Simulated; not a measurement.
# CBCl₂ (charge +1, triplet): what the fields show

```xyz
4

C     0.0000    0.0000   -0.7144
B     0.0000    0.0000    0.6877
Cl    0.0000    0.0000   -2.2966
Cl    0.0000    0.0000    2.3233
```

Geometry: B3LYP/6-31G*.

Theory: isolated molecule in a Gaussian basis; Kohn-Sham density functional theory, functional PBE0.

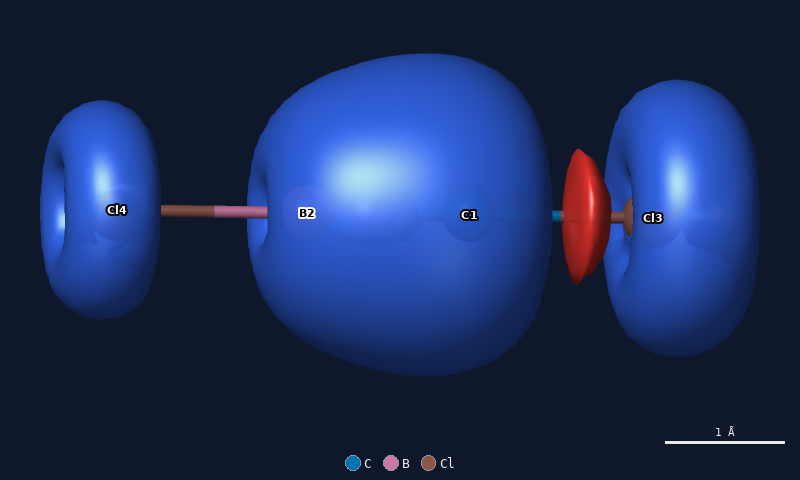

Figure 1. Isosurfaces of the spin density at +0.03 (blue) and −0.03 e/Å³ (red), seen from one side.

**Where is the unpaired spin?**

The unpaired spin (2 electrons) lies mostly on C1 (about 1.0), B2 (about 0.5), Cl3 (about 0.4) and Cl4 (about 0.2), in electrons by Hirshfeld's partition.

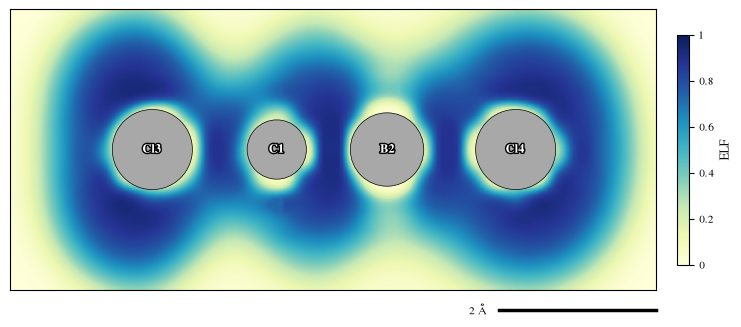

Figure 2. ELF on a plane that holds the molecular axis. Grey discs cover the atomic cores.

**Describe what can be read from this map.**

The plane passes through C, B and Cl nuclei.
C–B (1.40 Å): the ELF peaks at about 0.90 between the atoms; a covalent bond.
C–Cl (1.58 Å): the ELF peaks at about 0.90 between the atoms; a covalent bond.
B–Cl (1.64 Å): the ELF peaks at about 0.90 between the atoms, as expected for a short, strongly polar bond.
The ELF also peaks beside Cl3 and Cl4, away from the bonds: non-bonding electrons, paired or unpaired.

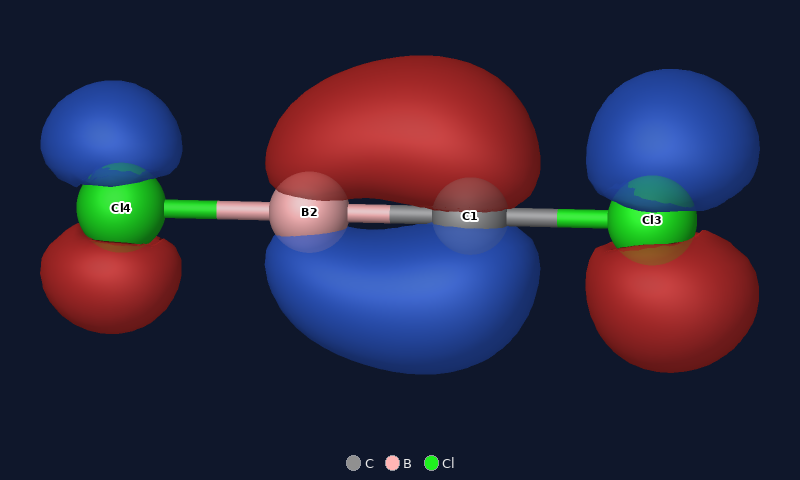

Figure 3. The HOMO (α) at ±0.15 Å⁻³ᐟ² (blue and red are the two phases), seen from one side.

**What is the character of this orbital?**

Its weight (Hirshfeld) is mainly on C1 (about 35 %), Cl3 (about 30 %), B2 (about 20 %) and Cl4 (about 15 %); π-antibonding (π*) across C1–Cl3. It is one of a degenerate set, so its orientation is arbitrary. Its energy is −13.89 eV.

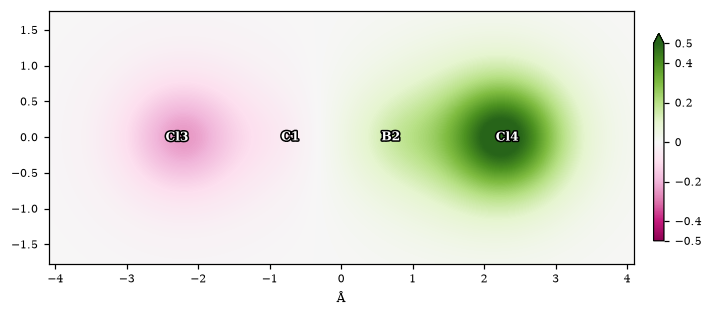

Figure 4. The HOMO (β) on a plane 0.8 Å above a plane that holds the molecular axis (values in Å⁻³ᐟ²; the overall sign is arbitrary).

**What is the character of this orbital?**

Its weight (Hirshfeld) is mainly on Cl4 (about 70 %), Cl3 (about 15 %) and B2 (about 10 %); largely a lone pair of Cl4. It is one of a degenerate set, so its orientation is arbitrary. Its energy is −16.59 eV.

The run behind this (4 atoms in its input) took 5.4 s (wall time) on one thread of Intel Xeon 6975P-C (Granite Rapids). Command: `dft run input.yaml --threads 1 --pin off --max-ram 2610MiB --events-out events.jsonl --progress --plain --runs-dir runs`. The host was shared, and the program was a development build.
